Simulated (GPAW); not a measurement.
## K chain with a Li atom bridging one bond: current against bias, fitted and tested on a withheld row

System: K chain with a Li atom bridging one bond, 10 K and 1 Li in the cell. Cell as run: a = 9.000, b = 9.000, c = 41.200 Å, angles 90.0, 90.0, 90.0°, 11 atoms. From the study “The basis that the transmission of a K chain with a Li atom bridging one bond needs”.

Method: GPAW LCAO, PAW setups; Landauer transmission from Green's functions with principal layers (ASE), zero bias; GPAW LCAO, PAW setups; Landauer transmission from Green's functions with principal layers (ASE), zero bias (GPAW 26.7.0). Settings shared by all rows: DZP basis, PBE, grid spacing 0.2 Å, smearing width 0.1 eV, energies (-2, 2, 0.05) eV, broadening 0.0001 eV, 1×1×2 SCF mesh, 9 k-points along the leads, period 12.3 Å, temperature 77 K. The geometry was built from estimated bond lengths and not relaxed, so the numbers describe this model structure. The run had no spin polarisation, so a magnetic state, which chains and small molecules with open shells often have, wasn't tested. The currents use the zero-bias T(E) throughout, which holds only while the bias is small against the distance to the nearest feature.

Current through one cell, from the zero-bias transmission. not self-consistent under bias; the bias window is split evenly.

Results; the value marked ? is withheld:

```
bias (V)  current (μA)
     0.1          6.43
     0.2         12.84
     0.5         31.66
       1             ?
     1.5         70.48
       2         75.09
```

Choose a law, fit it, and give the withheld current (bias = 1 V).

**Law.** With a transmission fixed at zero bias and a window split evenly, the current is odd in the bias: the first term is the conductance and the next ones follow the change of the transmission across the window. In symbols, I = c1 V + c3 V³ + c5 V⁵, with current in μA.

**Fit.** Least squares on 5 rows gives c1 = 65.5073, c3 = -9.8211 and c5 = 0.70758.

```
bias (V)  computed     fit  computed − fit
     0.1      6.43   6.541          -0.111
     0.2     12.84  13.023          -0.183
     0.5     31.66  31.548           0.112
     1.5     70.48  70.488          -0.008
       2     75.09  75.088           0.002
```

In this fit the linear term is a conductance of 0.845 G₀ (G₀ = 77.48 μS).

**Prediction.** At bias = 1 V the law predicts 56.394 μA. The computed value is 59.73 μA, 3.336 above the prediction (5.9 % of it). The row lies between fitted rows, so this is an interpolation. The miss is 31 times the rms residual of the fit, 0.108.

So the prediction fails: the law follows the fitted rows but not this one.

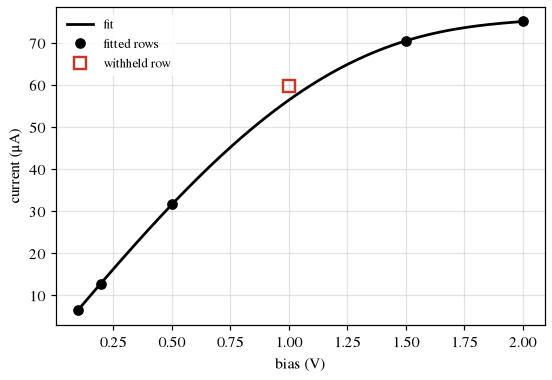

The rows, the fitted law and the withheld row.

Cost of the run (GPAW, transmission, PBE, LCAO, K10Li, 11 atoms, k-mesh 1×1×2, basis dzp, transverse mesh 1×1): 67 s of wall time on 1 thread of Arm Neoverse V2, shared host.

[Logs are printed without paths, hosts, clocks, repeated set-up lines and the standing remarks that a program may print on its own settings, such as how far it seeks lower states.]

[Hosts, paths, dates, database ids (printed as entryN), source tags and the programs' standing remarks are cut or masked in the printed files.]
